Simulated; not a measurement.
**Frequency calculation, with input and output: CH₄AlO₂**

System: CH₄AlO₂, multiplicity 2, SMILES C[O][Al][OH].
Method: HF/3-21G, UHF.

The geometry was optimised with HF/3-21G. Figures and captions count atoms from 1; the log counts them from 0 in places.

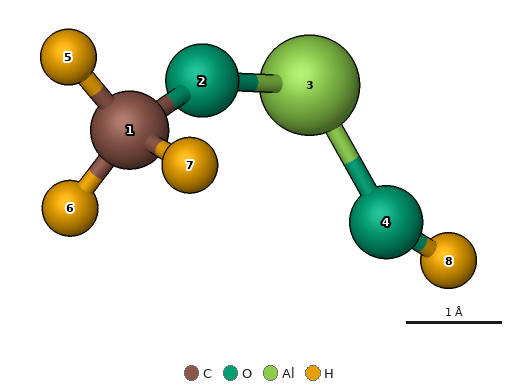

Fig. 1: The structure as given in the input (ball-and-stick view, seen at a tilt; atoms are numbered from 1 in the order of the input). Sticks mark near contacts. Bond lengths as drawn: Al–O 1.67 to 1.68 Å, C–H 1.08 to 1.09 Å, C–O 1.41 Å and H–O 0.95 Å.

**The input**
```yaml
crystal:
  periodic: [false, false, false]
  atoms:
    - {symbol: C, position_ang: [0.280889, 1.271290, -0.645158]}
    - {symbol: O, position_ang: [0.278735, -0.132146, -0.732870]}
    - {symbol: Al, position_ang: [0.034996, -1.686574, -0.182998]}
    - {symbol: O, position_ang: [-0.549850, -1.909384, 1.374125]}
    - {symbol: H, position_ang: [0.645674, 1.700991, -1.570468]}
    - {symbol: H, position_ang: [-0.718106, 1.658268, -0.464996]}
    - {symbol: H, position_ang: [0.920750, 1.616876, 0.161911]}
    - {symbol: H, position_ang: [-0.801189, -2.576221, 2.004754]}
basis:
  gaussian: {orbitals: 3-21G.json}
magnetization: {spin_polarized: true, initial_magnetization: 1}
hamiltonian: {xc: hf}
phonons: {temperatures: {t_min: 298.15, t_max: 298.15, t_step: 1}}
```

Launched with:
```bash
dft run in.yaml --threads 1 --pin off --max-ram 3480MiB --events-out events.jsonl --progress --plain --runs-dir runs
```

**What the program printed**
```
Functional definition: HF
  name "HF"
  exchange = exact_x
  correlation = 0
567 factors; integrals over basis functions are off by at most 5.4e-4 eV
mean field evaluation 1: about -11684.0548 eV, gradient 3.1e1 eV
mean field evaluation 2: about -11684.2232 eV, gradient 3.2e1 eV
mean field evaluation 4: about -11688.1279 eV, gradient 1.9e0 eV
mean field evaluation 8: about -11688.2016 eV, gradient 2.8e-1 eV
mean field -11688.20308890 eV, -429.5335409686 hartree, gradient 6.7e-5 eV, S^2 0.753328; 0 other end points of the search recorded, 0 dependent functions left out
the calculation of the forces begins
reference -11688.20308890 eV, -429.5335409686 hartree; 20, 19 occupied and 28, 29 virtual orbitals, 567 factors
these checks for a lower state are left out or cut short: stability, starts, cluster_reference, orbital_swaps, neighbouring_geometries, increment
567 factors; integrals over basis functions are off by at most 5.4e-4 eV
mean field evaluation 16: about -11687.9541 eV, gradient 9.1e-1 eV
mean field -11688.20289881 eV, -429.5335339829 hartree, gradient 3.9e-6 eV, S^2 0.753329; 0 other end points of the search recorded, 0 dependent functions left out
[... from here on the field's lines of each further geometry are left out, up to the last ...]
the calculation of the forces begins
reference -11688.20300589 eV, -429.5335379179 hartree; 20, 19 occupied and 28, 29 virtual orbitals, 567 factors
these checks for a lower state are left out or cut short: stability, starts, cluster_reference, orbital_swaps, neighbouring_geometries, increment
567 factors; integrals over basis functions are off by at most 5.4e-4 eV
mean field -11688.20300390 eV, -429.5335378446 hartree, gradient 3.9e-6 eV, S^2 0.753325; 0 other end points of the search recorded, 0 dependent functions left out
the calculation of the forces begins
reference -11688.20300390 eV, -429.5335378446 hartree; 20, 19 occupied and 28, 29 virtual orbitals, 567 factors
WARN: phonons: modes at or below zero, which the zero-point energy, F, S and C_V leave out: 1, the lowest at -38.02 cm⁻¹. A minimum has none, and a first-order saddle one
Total energy: -11688.20308890 eV, -429.5335409686 hartree
Atom 0 at     0.280889     1.271290    -0.645158 Å, force     0.000182     0.000997    -0.000245 eV/Å
Atom 1 at     0.278735    -0.132146    -0.732870 Å, force    -0.000405     0.000419     0.000891 eV/Å
Atom 2 at     0.034996    -1.686574    -0.182998 Å, force     0.000161    -0.000106    -0.000242 eV/Å
Atom 3 at    -0.549850    -1.909384     1.374125 Å, force     0.000271     0.000760    -0.000620 eV/Å
Atom 4 at     0.645674     1.700991    -1.570468 Å, force    -0.000201    -0.000311     0.000033 eV/Å
Atom 5 at    -0.718106     1.658268    -0.464996 Å, force    -0.000223    -0.000558    -0.000394 eV/Å
Atom 6 at     0.920750     1.616876     0.161911 Å, force     0.000339    -0.000864     0.000228 eV/Å
Atom 7 at    -0.801189    -2.576221     2.004754 Å, force    -0.000124    -0.000338     0.000348 eV/Å
Dipole moment:    -0.032883    -0.194884     0.074803 e Å
Vibrations: -38.02 72.83 155.26 296.81 320.09 341.96 698.84 965.33 1283.80 1284.17 1359.78 1654.97 1694.69 1699.98 3161.31 3195.90 3223.77 4089.59 cm⁻¹, zero-point energy 1.580740 eV
```

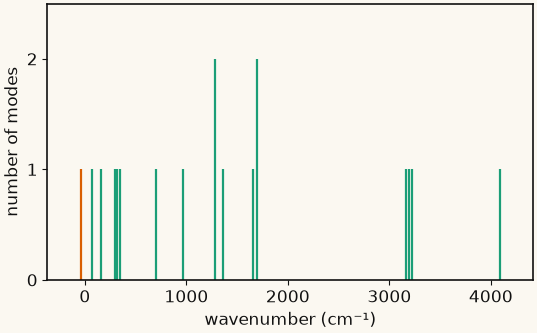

Fig. 2: Harmonic vibrational wavenumbers from the force constants; neighbouring modes closer than 19 cm⁻¹ are counted in one stick, and imaginary ones are drawn at negative wavenumbers. 18 modes from 38i to 4090 cm⁻¹, 1 imaginary beyond 8i (38i cm⁻¹): not a clean minimum; so soft a mode can be a shallow saddle, an incomplete relaxation or noise of the force constants.

**Summary**

- outcome: converged
- total energy: −429.533541 hartree
- basis functions: 48
- largest force: 0.001 eV/Å
- ⟨S²⟩: 0.753
- zero-point energy: 0.058091 hartree
- dipole moment: 1.02 D
- wavenumbers, lowest and highest: 38i and 4090 cm⁻¹
- hardware: 1 thread of Arm Neoverse V2, 24 GiB of memory available, shared host
- wall time: 16 s
- peak memory: 0.099 GiB
